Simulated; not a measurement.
C3H7BFN: several calculations on one system

### Relaxation

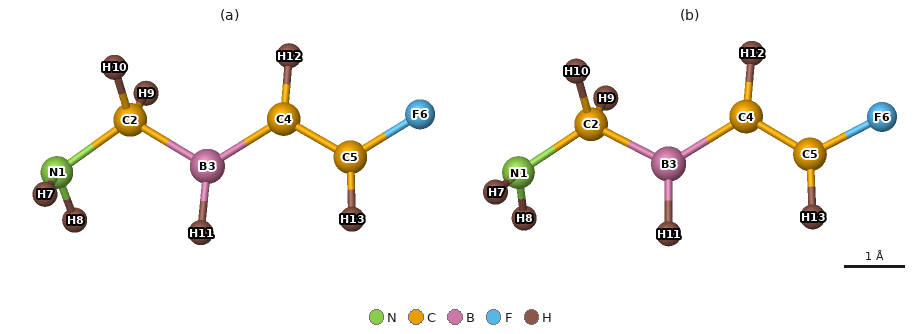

The structure of C3H7BFN before (left) and after (right) a relaxation, at one scale.

A ball-and-stick model, seen at a tilt.

The run was meant to prepare an end point of a later path (torsion) calculation, from a guessed geometry; whether the relaxed structure still is that end point isn't judged here.

Theory: RKS PBE0-D4/6-31G. (no spin polarisation; force threshold 0.015 eV/Å; at most 40 steps)

Q: Describe what moved and what it gained.

A: After 6 geometry steps the energy has fallen by 7.26 kcal/mol. Largest force component: 2.3 eV/Å at the start, 0.011 eV/Å at the end. The atom that moves furthest after the best rigid fit is H8 (0.19 Å). By element the largest moves are H 0.19 Å, C 0.09 Å, F 0.06 Å, B 0.05 Å, N 0.03 Å. Among the contacts that change: C2–B3 1.623 → 1.570 Å, B3–H11 1.153 → 1.206 Å, N1–C2 1.517 → 1.469 Å, N1–H7 1.047 → 1.012 Å. Among the angles between lasting bonds that change: C2–N1–H8 105.0° → 113.8°, C2–N1–H7 106.6° → 113.8°, N1–C2–B3 113.3° → 119.3°. The run took 26 s on 1 thread of Arm Neoverse V2 (shared host), peak memory 0.17 GiB.

### Relaxation

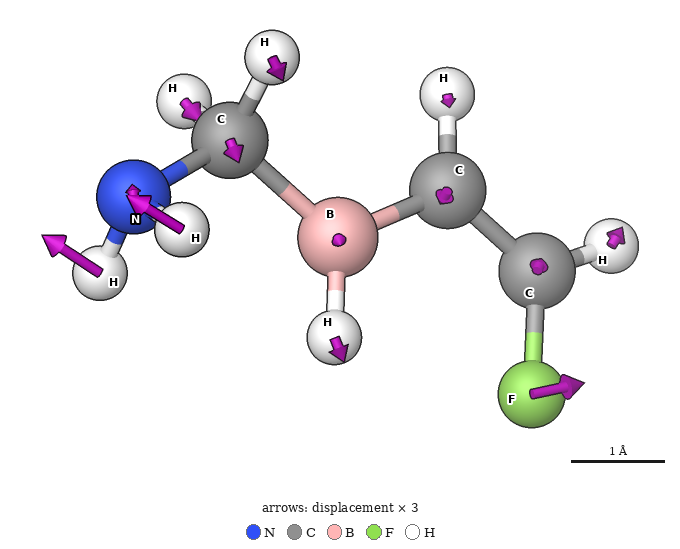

A relaxation of C3H7BFN. The starting structure is drawn; purple arrows show the displacements, 3 times their true length. The two geometries are superimposed by the best rigid fit.

The picture is a ball-and-stick view, seen at a tilt.

The run was meant to prepare an end point of a later path (torsion) calculation, from a guessed geometry; whether the relaxed structure still is that end point isn't judged here.

Level of theory: RKS PBE0-D4/6-31G. (no spin polarisation; force threshold 0.015 eV/Å; at most 40 steps)

### What did the optimiser do to the structure, and how much energy did it gain?

The energy falls by 31.9 kJ/mol in 10 geometry steps. Largest force component: 2.4 eV/Å at the start, 0.014 eV/Å at the end. The largest move after the best rigid fit is that of an H atom, 0.27 Å. Largest moves by element: H 0.27 Å, F 0.22 Å, C 0.10 Å, N 0.05 Å, B 0.05 Å. Near-neighbour distances that change, for instance: B–C 1.623 → 1.570 Å, C–N 1.517 → 1.469 Å, B–H 1.153 → 1.200 Å, H–N 1.047 → 1.012 Å. Bond angles that change, for instance: C–N–H 105.0° → 113.6°, C–N–H 106.6° → 113.6°, F–C–H 116.7° → 110.2°. Cost: 39 s on 1 thread of Arm Neoverse V2, on a shared host, peak memory 0.17 GiB.

### Path

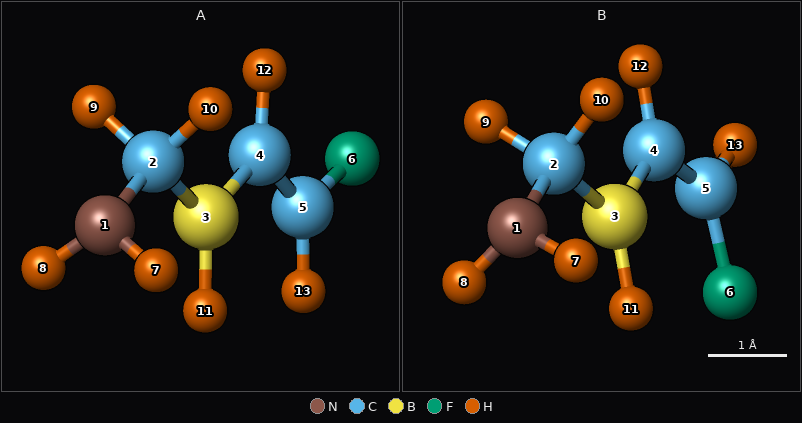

The two relaxed end points of a path for C3H7BFN. Style: ball-and-stick. Shown from a free direction.

These are results of RKS PBE0-D4/6-31G, not measurements.

Input
```yaml
crystal:
  periodic: [false, false, false]
  atoms:
    - { symbol: "N", position_ang: [1.254014, -2.199239, 0.509829] }
    - { symbol: C, position_ang: [0.58699, -0.939667, 0.866129] }
    - { symbol: B, position_ang: [-0.011093, -0.037662, -0.270935] }
    - { symbol: C, position_ang: [-0.6979, 1.304035, 0.030887] }
    - { symbol: C, position_ang: [-1.192018, 2.01655, -0.987335] }
    - { symbol: F, position_ang: [-1.824436, 3.228109, -0.815659] }
    - { symbol: H, position_ang: [2.095754, -2.074306, -0.038097] }
    - { symbol: H, position_ang: [0.640092, -2.878158, 0.077836] }
    - { symbol: H, position_ang: [-0.215046, -1.168742, 1.590213] }
    - { symbol: H, position_ang: [1.28867, -0.337724, 1.469669] }
    - { symbol: H, position_ang: [0.055088, -0.390266, -1.422068] }
    - { symbol: H, position_ang: [-0.80321, 1.705, 1.038439] }
    - { symbol: H, position_ang: [-1.156504, 1.73707, -2.034209] }
basis:
  gaussian: { orbitals: "6-31G" }
hamiltonian:
  xc: pbe0
  dispersion: d4
neb:
  order_check: false
  images: 5
  f_tol: 0.03
  max_iterations: 60
  initial_path: idpp
  final_atoms:
    - { symbol: "N", position_ang: [1.24978955, -2.20193127, 0.50383738] }
    - { symbol: C, position_ang: [0.58627505, -0.93641585, 0.84671854] }
    - { symbol: B, position_ang: [-0.00586392, -0.03986838, -0.29864202] }
    - { symbol: C, position_ang: [-0.700048, 1.2970081, 0.04031445] }
    - { symbol: C, position_ang: [-1.23932263, 2.12226994, -0.86327987] }
    - { symbol: F, position_ang: [-1.22722086, 1.85350326, -2.2157527] }
    - { symbol: H, position_ang: [2.09097241, -2.08191892, -0.04675698] }
    - { symbol: H, position_ang: [0.63283296, -2.87855505, 0.07172848] }
    - { symbol: H, position_ang: [-0.21602114, -1.15478301, 1.57513926] }
    - { symbol: H, position_ang: [1.2906854, -0.32960318, 1.44466991] }
    - { symbol: H, position_ang: [0.07610642, -0.38889024, -1.4439119] }
    - { symbol: H, position_ang: [-0.78198793, 1.63541819, 1.07455915] }
    - { symbol: H, position_ang: [-1.73579629, 3.06876641, -0.67392469] }
```

Run as
```bash
dft run input.yaml --threads 1 --pin off --max-ram 2048MiB --backend cpu --events-out ev --progress --plain --runs-dir out
```

> What barrier does the band find between them, and by what path?

Forward barrier 2.36 eV, backward barrier 2.27 eV, with image 3 at the top; the reaction energy is +0.09 eV. The motion is a rotation about the C4–C5 bond by about 180°. No bond forms or breaks between the ends. Bond angles that change up to the highest image, for instance: B3–C4–C5 118.7° → 94.7°, C5–C4–H12 118.2° → 137.1°. The band converged in 41 iterations. The largest component of the band force went from 1.7 to 0.017 eV/Å. The climbing image converged on the top of the path. Its vibrational analysis gives one imaginary mode (801i cm⁻¹), as a transition state must have.

Energies of the converged images:

```
image  path (Å)  E (eV)
    0      0.00   0.000
    1      1.45   0.028
    2      2.90   0.364
    3      4.36   2.358
    4      5.44   0.786
    5      6.53   0.117
    6      7.61   0.090
```

The geometry at the top of the path:

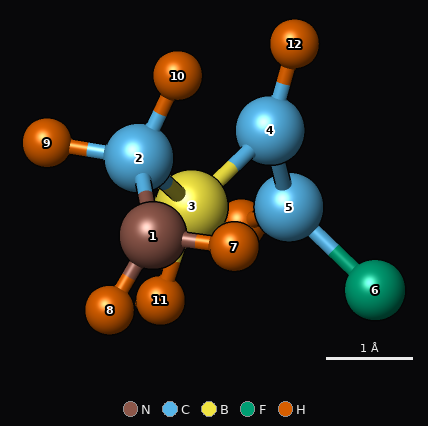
